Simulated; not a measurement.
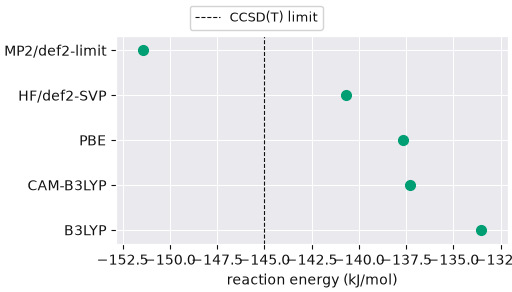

Electronic reaction energy of CH₅B₂F (CBBF) + AlNH₄ ([NH2][AlH2]) → CH₇AlBN (CB[NH][AlH2]) + BH₂F (BF) (SMILES in brackets) at several levels (functionals in def2-TZVPP unless a basis is named), isolated molecules at PBE0-D4 triple-zeta geometries, minima by their frequencies, no zero-point or thermal terms. The line is frozen-core CCSD(T) at the basis limit (MP2 extrapolated from triple and quadruple zeta, plus CCSD(T) less MP2 in a smaller set). The distance of HF/def2-SVP to the limit includes basis error.

Question: What range do the values span, the line included?

Answer: From −151.4 kJ/mol (MP2/def2-limit) to −133.5 kJ/mol (B3LYP).

Question: Give the values.

Answer:
```tsv
level	kJ/mol	less CCSD(T) limit
MP2/def2-limit	−151.4	−6.4
HF/def2-SVP	−140.7	4.3
PBE	−137.7	7.4
CAM-B3LYP	−137.3	7.7
B3LYP	−133.5	11.5
CCSD(T) limit	−145.0	0.0
```

Caveats: one conformer of each flexible molecule.
